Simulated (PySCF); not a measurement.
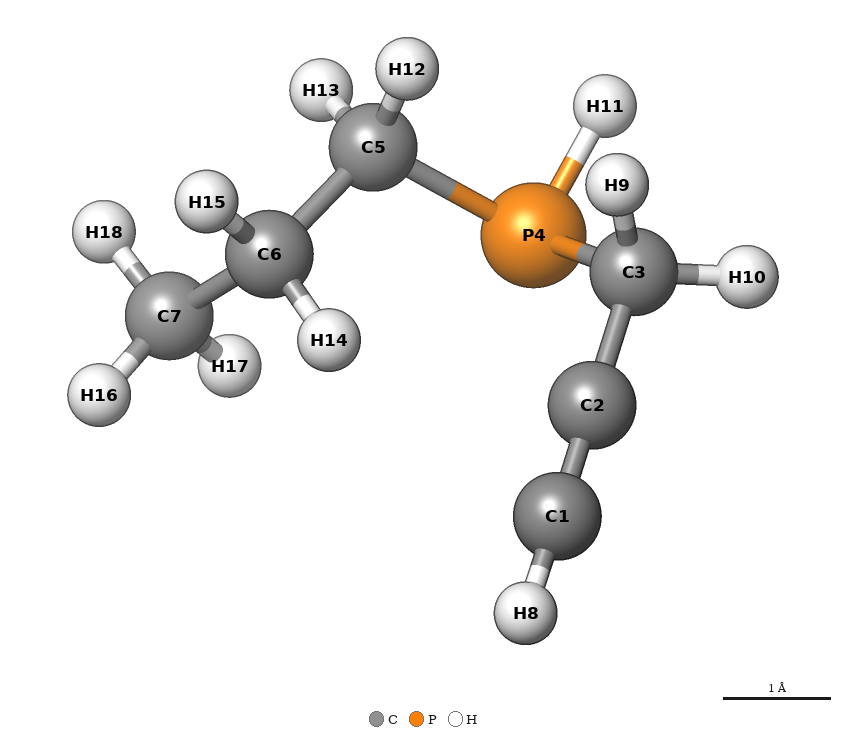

Atoms carry their numbers in the input. Geometry: an image of a reaction path computed with GFN2-xTB, not a minimum.

Give the bond lengths. Leave out bonds to hydrogen.

```
 bond  length (Å)   order
C1–C2       1.198  triple
C2–C3       1.443  single
C3–P4       1.880  single
P4–C5       1.865  single
C5–C6       1.530  single
C6–C7       1.522  single
```

Cost: the PBE0/pcSseg-1 NMR shielding run behind this (18 atoms in its input) took 21 s (wall time) on one thread of Arm Neoverse V1, with a peak memory of 0.85 GiB. The host was shared, so the time is rough.
